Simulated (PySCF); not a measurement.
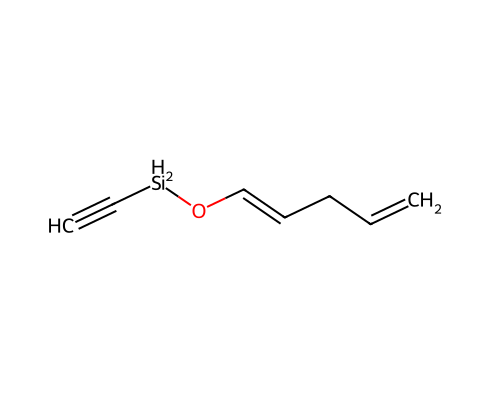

The drawing above gives the connectivity. The computed structure is the end point of a PBE0-D3(BJ)/def2-SVP optimisation. No frequency run is at hand to confirm it as a minimum.

Describe the 3D structure.

Formula C7H10OSi. Its SMILES string is `C#C[SiH2]O/C=C/CC=C`. It has no ring. Among its groups: alkene, alkyne, Si–H bond, Si–O bond. The point group is C1. Coordination: 2 C linear; 1 Si tetrahedral; 1 O bent; 4 C trigonal planar; 1 C tetrahedral.

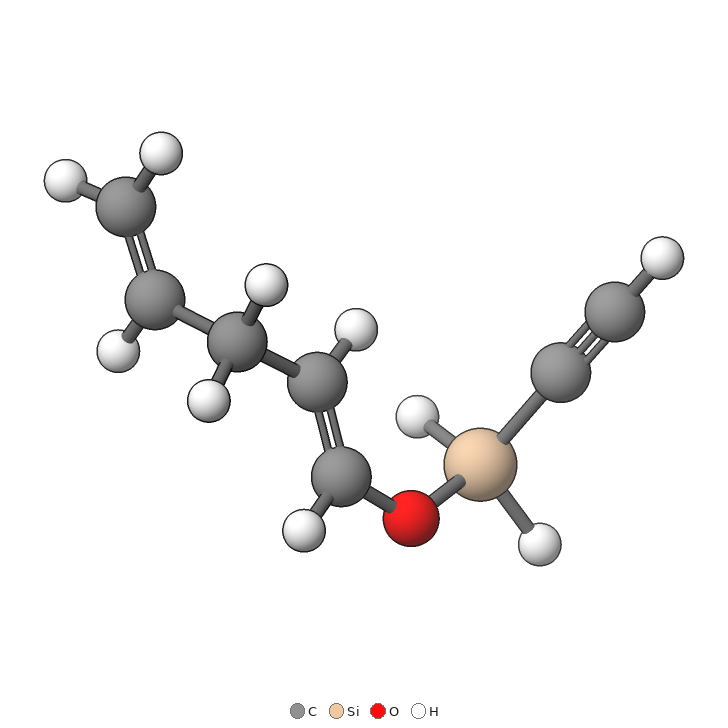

Run time: the PBE0-D3(BJ)/def2-SVP geometry optimisation behind this (19 atoms in its input) took 6.5 min (wall time) on one thread of Intel Xeon at 2.7 GHz, with a peak memory of 0.77 GiB. The host was shared, so the time is rough.
